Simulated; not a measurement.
## Nudged elastic band of MoHCl$_{2}$F$_{5}$ (part 2 of 2)

The same run, continued: MoHCl$_{2}$F$_{5}$; RKS B3LYP-D4/def2-SVP. It belongs to a series of runs on one base structure; here: band between the two ends.

Geometry of the input (Å):
```
Mo 0.1084  -0.1774  -0.2355
F  -0.0507  0.1085  1.5840
F  1.9355  -0.1348  -0.0179
F  0.1432  1.6338  -0.5020
Cl -2.1426  -0.2316  -0.4799
F  0.1627  -1.9846  0.0696
F  0.3728  -0.4579  -2.0251
Cl -2.4308  2.1991  2.1811
H  -1.4252  1.4935  2.5795
```

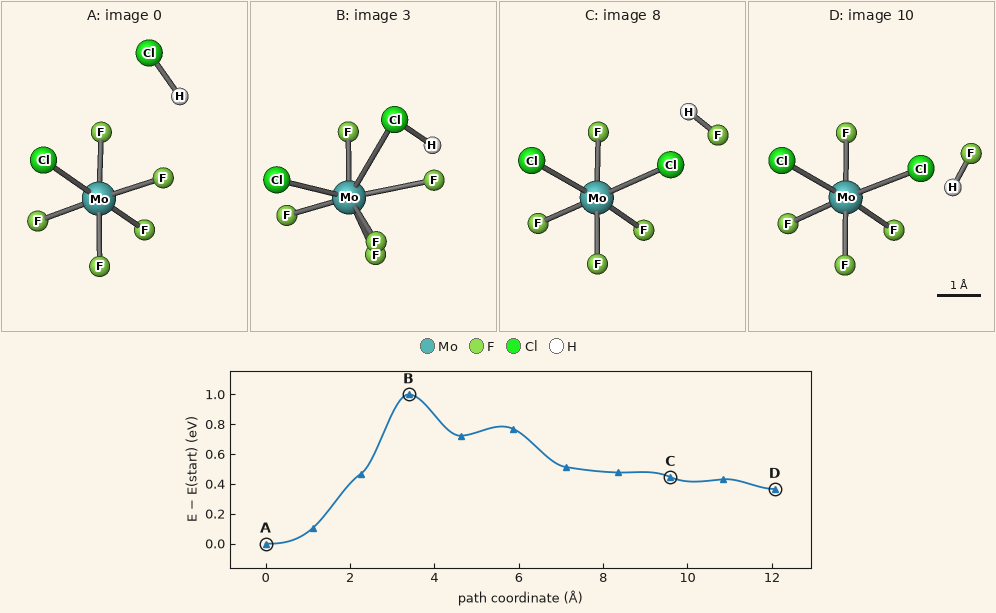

*Images of the last band (counted from 0; ball-and-stick, seen at a tilt) above the energy along the path; the line is a cubic interpolation that uses the forces.*

The highest image is number 3, 1.000 eV above the start and 0.634 eV above the end (the climbing image); the end lies 0.366 eV above the start. A further maximum stands at image 5, 0.769 eV from the start, so the path isn't one elementary step. The path is 12.07 Å long. The band converged in 30 iterations.

```
Total energy: -40489.52793249 eV, -1487.9627067311 hartree
Atom 0 at    -0.175315     0.080863    -0.076624 Å, force     0.008874     0.003381     0.000064 eV/Å
Atom 1 at     0.506111     0.732209     1.769425 Å, force     0.001799     0.004660    -0.002009 eV/Å
Atom 2 at     1.533831    -0.574002     0.036599 Å, force    -0.001977     0.001293     0.000378 eV/Å
Atom 3 at    -0.121346     1.890666    -0.299549 Å, force    -0.001734     0.000027    -0.001420 eV/Å
Atom 4 at    -2.169468    -0.392016    -1.132256 Å, force    -0.004564     0.002589     0.000561 eV/Å
Atom 5 at    -0.577577    -1.408415     0.914943 Å, force    -0.001383    -0.002114    -0.000753 eV/Å
Atom 6 at     0.347550     0.027787    -1.844267 Å, force     0.000646    -0.003838     0.002181 eV/Å
Atom 7 at    -2.040054     1.043240     1.671353 Å, force    -0.000071    -0.000077    -0.002207 eV/Å
Atom 8 at    -0.630433     1.048269     2.114376 Å, force    -0.001590    -0.005922     0.003205 eV/Å
Dipole moment:    -0.208695     0.060738     0.068172 e Å
this run last wrote the band of iteration 30 to [file]
```

## The last band as extended XYZ (Å, eV, eV/Å)
```
9
Properties=species:S:1:pos:R:3:forces:R:3 image=0 energy=-40490.52765
Mo    0.1084   -0.1774   -0.2355   -0.0009  -0.0087   0.0131
F    -0.0507    0.1085    1.5840    0.0029  -0.0060  -0.0240
F     1.9355   -0.1348   -0.0179   -0.0088  -0.0032   0.0011
F     0.1432    1.6338   -0.5020    0.0006  -0.0076  -0.0006
Cl   -2.1426   -0.2316   -0.4799    0.0065  -0.0011  -0.0013
F     0.1627   -1.9846    0.0696    0.0011   0.0261  -0.0028
F     0.3728   -0.4579   -2.0251   -0.0037   0.0020   0.0146
Cl   -2.4308    2.1991    2.1811    0.0078  -0.0077   0.0009
H    -1.4252    1.4935    2.5795   -0.0056   0.0060  -0.0011
9
Properties=species:S:1:pos:R:3:forces:R:3 image=1 energy=-40490.42008
Mo    0.1187   -0.0792   -0.2526    0.0257  -0.0150  -0.0392
F     0.1538    0.5581    1.4847   -0.1086  -0.0403   0.0031
F     1.9172   -0.4175   -0.0659    0.0630   0.1145  -0.0048
F     0.2436    1.6964   -0.6866    0.1264  -0.0239  -0.0518
Cl   -2.1089   -0.0362   -0.6595   -0.0118   0.0859   0.1066
F    -0.1752   -1.7451    0.4555    0.0749  -0.0774  -0.1151
F     0.4308   -0.5114   -2.0050   -0.0281  -0.1242  -0.0156
Cl   -2.5904    1.5581    2.3572   -0.0817   0.0640   0.0886
H    -1.3163    1.4254    2.5262   -0.0597   0.0164   0.0282
9
Properties=species:S:1:pos:R:3:forces:R:3 image=2 energy=-40490.05965
Mo    0.0541   -0.0179   -0.1891    0.0560  -0.0256  -0.0307
F     0.4963    0.6690    1.4838   -0.0041  -0.0090  -0.0612
F     1.7340   -0.7524   -0.0834    0.0453  -0.0438  -0.0287
F    -0.1389    1.7783   -0.4877   -0.0082  -0.0212  -0.0363
Cl   -2.0705   -0.2946   -1.0008    0.0107   0.0355   0.0314
F    -0.4433   -1.4901    0.7923    0.0307  -0.0237  -0.0424
F     0.5282   -0.1093   -1.9614    0.0431  -0.0175  -0.0226
Cl   -2.3737    1.3337    2.1569   -0.0791   0.0549   0.1125
H    -1.1129    1.3319    2.4434   -0.0944   0.0503   0.0780
9
Properties=species:S:1:pos:R:3:forces:R:3 image=3 energy=-40489.52760
Mo   -0.1753    0.0809   -0.0766    0.0089   0.0034   0.0001
F     0.5061    0.7322    1.7694    0.0018   0.0047  -0.0020
F     1.5338   -0.5740    0.0366   -0.0020   0.0013   0.0004
F    -0.1213    1.8907   -0.2995   -0.0017   0.0000  -0.0014
Cl   -2.1695   -0.3920   -1.1323   -0.0046   0.0026   0.0006
F    -0.5776   -1.4084    0.9149   -0.0014  -0.0021  -0.0008
F     0.3476    0.0278   -1.8443    0.0006  -0.0038   0.0022
Cl   -2.0401    1.0432    1.6714   -0.0001  -0.0001  -0.0022
H    -0.6304    1.0483    2.1144   -0.0016  -0.0059   0.0032
9
Properties=species:S:1:pos:R:3:forces:R:3 image=4 energy=-40489.80475
Mo   -0.3886    0.1060   -0.1759    0.0043   0.0033   0.0068
F     0.5387    0.6182    2.1693    0.0036  -0.0021  -0.0109
F     1.3444   -0.4842   -0.0719    0.0026  -0.0030   0.0018
F     0.2338    1.8349   -0.0968   -0.0064   0.0021  -0.0053
Cl   -2.1961   -0.8340   -1.2767   -0.0001   0.0103   0.0056
F    -0.6329   -1.3476    0.9207   -0.0004  -0.0033   0.0006
F     0.0601    0.3324   -1.9514    0.0058  -0.0028   0.0018
Cl   -2.0971    1.1343    1.1104    0.0060  -0.0043   0.0086
H    -0.1889    1.0886    2.5263   -0.0154  -0.0004  -0.0090
9
Properties=species:S:1:pos:R:3:forces:R:3 image=5 energy=-40489.75851
Mo   -0.4739    0.0708   -0.3091   -0.0092  -0.0011  -0.0102
F     0.7958    0.7887    2.6028    0.0286   0.0194   0.0431
F     1.2824   -0.1765    0.1346   -0.0075   0.0306   0.0299
F    -0.1213    1.8630   -0.4595   -0.0280  -0.0005  -0.0384
Cl   -2.3817   -0.4342   -1.4884   -0.0231   0.0386  -0.0257
F    -0.6399   -1.5393    0.5502   -0.0024  -0.0162  -0.0422
F     0.2031   -0.0805   -2.0209    0.0161  -0.0527  -0.0020
Cl   -1.9322    0.8728    1.3324    0.0169  -0.0233   0.0166
H    -0.0591    1.0836    2.8118    0.0085   0.0051   0.0290
9
Properties=species:S:1:pos:R:3:forces:R:3 image=6 energy=-40490.01397
Mo   -0.5538   -0.0282   -0.4011   -0.0037  -0.0037  -0.0023
F     0.9633    1.3490    2.9284    0.0125   0.0245   0.0221
F     1.0408    0.0357    0.4990   -0.0148   0.0150   0.0214
F    -0.3416    1.7393   -0.8384   -0.0136  -0.0050  -0.0228
Cl   -2.4553   -0.2146   -1.6409   -0.0079   0.0194  -0.0100
F    -0.6839   -1.7816    0.1227   -0.0064  -0.0164  -0.0365
F     0.4089   -0.5042   -1.8946    0.0097  -0.0210   0.0072
Cl   -1.7479    0.6119    1.4690    0.0153  -0.0135   0.0121
H     0.0429    1.2413    2.9099    0.0089   0.0006   0.0089
9
Properties=species:S:1:pos:R:3:forces:R:3 image=7 energy=-40490.05089
Mo   -0.5318   -0.1283   -0.3149    0.0016  -0.0016  -0.0023
F     0.7290    1.9683    2.4341   -0.0015   0.0076  -0.0074
F     0.9748   -0.3188    0.7215   -0.0044  -0.0025   0.0071
F    -0.2474    1.6724   -0.4489    0.0051  -0.0010   0.0044
Cl   -2.3721    0.0259   -1.6487    0.0004   0.0024  -0.0043
F    -0.7637   -1.9483   -0.2189   -0.0001  -0.0007  -0.0039
F     0.5488   -0.3730   -1.7839   -0.0032   0.0023  -0.0003
Cl   -1.7744    0.1599    1.6032   -0.0005  -0.0065   0.0071
H     0.1101    1.3906    2.8105    0.0026   0.0000  -0.0004
9
Properties=species:S:1:pos:R:3:forces:R:3 image=8 energy=-40490.08106
Mo   -0.5245   -0.2244   -0.2160   -0.0025  -0.0113   0.0161
F     0.6108    1.7404    2.6483   -0.0098  -0.0550   0.0439
F     0.9988   -0.4494    0.7830    0.0019  -0.0286   0.0044
F    -0.2532    1.6070   -0.1442    0.0027  -0.0046   0.0601
Cl   -2.3015    0.0287   -1.6257    0.0074   0.0188   0.0035
F    -0.7198   -2.0459   -0.2390   -0.0006  -0.0109  -0.0168
F     0.5693   -0.3066   -1.6983   -0.0043   0.0229   0.0076
Cl   -1.8228   -0.0744    1.6482   -0.0061  -0.0436   0.0095
H     0.1163    2.1733    1.9977    0.0114   0.1123  -0.1280
9
Properties=species:S:1:pos:R:3:forces:R:3 image=9 energy=-40490.09665
Mo   -0.6617   -0.2423   -0.1402    0.0111  -0.0087  -0.0007
F     0.5493    2.0296    2.4969    0.0053  -0.0124   0.0057
F     0.6818   -0.4338    1.1102    0.0088  -0.0052  -0.0146
F    -0.4503    1.5853   -0.0221    0.0169   0.0047  -0.0067
Cl   -2.2060   -0.0039   -1.7979   -0.0004   0.0046   0.0033
F    -0.7274   -2.0693   -0.2934   -0.0066   0.0026   0.0085
F     0.6839   -0.2328   -1.4081   -0.0048  -0.0116  -0.0108
Cl   -2.2254   -0.2499    1.5029    0.0155   0.0162   0.0049
H     1.0292    2.0656    1.7056   -0.0458   0.0098   0.0104
9
Properties=species:S:1:pos:R:3:forces:R:3 image=10 energy=-40490.16151
Mo   -0.6264   -0.1286   -0.2312    0.0029  -0.0018   0.0429
F     0.3834    2.0371    2.5224    0.0066  -0.0041   0.0013
F     0.7939   -0.0820    0.9922   -0.0392   0.0032  -0.0286
F    -0.4249    1.6751   -0.4649    0.0037   0.0237  -0.0019
Cl   -2.2362   -0.2276   -1.8294    0.0074   0.0008   0.0039
F    -0.6851   -1.9463    0.0116    0.0050  -0.0275  -0.0014
F     0.6701   -0.3943   -1.5153    0.0156  -0.0062  -0.0212
Cl   -2.1027    0.1830    1.4599    0.0044   0.0063   0.0013
H     0.9013    1.3321    2.2087   -0.0065   0.0056   0.0036
```

## Summary

| quantity | value |
| --- | --- |
| outcome | converged |
| highest image above the start | 1.000 eV |
| highest image above the end | 0.634 eV |
| hardware | 4 threads of Arm Neoverse V1, 24 GiB of memory available, shared host |
| wall time | 19 min (CPU time 72 min) |
| peak memory | 0.54 GiB |

## Remarks

The run takes a singlet; with an open-shell metal another spin state may lie lower. Whether the highest image is a saddle point, and of what order, was not checked.
